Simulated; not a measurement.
```xyz
5

C     0.0108    0.7125   -0.8365
F     0.5562    1.9130   -0.8641
F     1.0355   -1.7274   -0.6280
O    -0.7176    0.3429   -1.7402
Si   -0.2768   -0.9895    0.0229
```

Geometry: r2SCAN-D4/def2-SVP.

Method: isolated molecule in a Gaussian basis; Kohn-Sham density functional theory, functional PBE0.

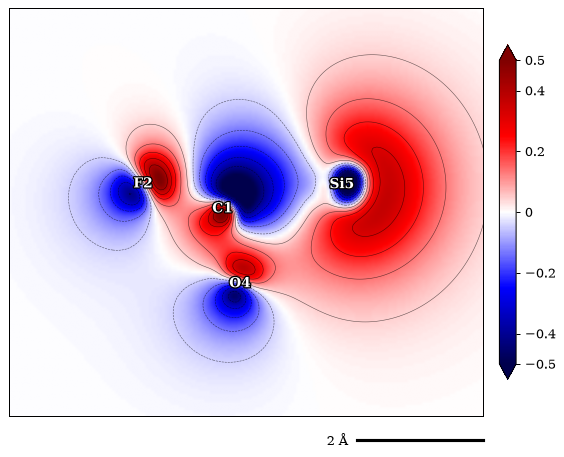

CF2OSi (SMILES O=C(F)[Si]F). The HOMO on the plane of atoms O4, C1 and Si5 (values in Å⁻³ᐟ²; the overall sign is arbitrary).

### Where does this orbital lie, and at what energy?

By Hirshfeld shares it lies mainly on Si5 (about 60 %), C1 (about 20 %) and F3 (about 10 %). Its energy is −7.88 eV.

Timing: the run behind this (5 atoms in its input) took 8.1 s of wall time on one thread of Arm Neoverse V1. The host was shared, and the program was a development build.
